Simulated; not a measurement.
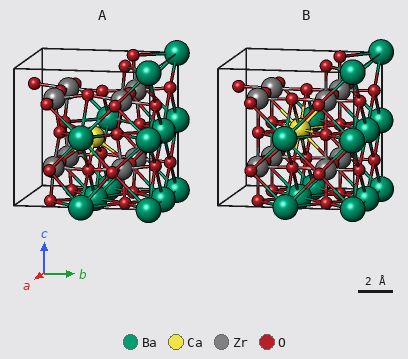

Two geometries of a defect cell of composition Ba7CaZr8O24, drawn at one scale. One is the start of a relaxation, the other its converged end. Style: ball-and-stick. Shown: the cell of the calculation (origin shifted), slightly off an axis.

Theory: DFT, PBEsol, PAW, plane waves. (plane-wave cutoff 420 eV; k-point mesh 1 × 1 × 1; mesh shifted by (0.25, 0.25, 0.25); no spin polarisation; atoms relaxed in a fixed cell; force threshold 0.03 eV/Å; at most 80 steps)

Which geometry has the lower energy?

Structure A is the relaxed one. The largest move is that of the Ca atom, 0.51 Å roughly along [1 0 −2]. By element the largest moves are Ca 0.51 Å, O 0.41 Å, Ba 0.10 Å, Zr 0.07 Å. The cell doesn't change. Among the contacts that change: Ca–O 2.945 → 3.469 Å, Ca–O 2.982 → 2.478 Å, Ca–O 2.956 → 2.457 Å, Ca–O 2.905 → 2.432 Å. Bond angles that change, for instance: Ba–O–Ca 89.7° → 109.8°, Ca–O–Zr 90.1° → 109.6°, Ca–O–Zr 91.6° → 110.0°. The energy falls by 0.622 eV per cell of the calculation in 10 geometry steps. The largest force component goes from 1.1 to 0.026 eV/Å.

Limits of the set-up: the periodic images lie only 8.4 Å apart, so the values are limited by the cell's size.

Timing: the PBEsol relaxation behind this (40 atoms in its input) took 7.1 s of wall time on one NVIDIA GB200 GPU, with 8 threads of Arm Neoverse V2. The command was `dft run in.yaml --threads 8 --pin off --max-ram 118750MiB --runs-dir r --events-out ev --progress --plain --backend cuda --devices 0, --max-vram 170GiB`. The host was shared, and the program was a development build.
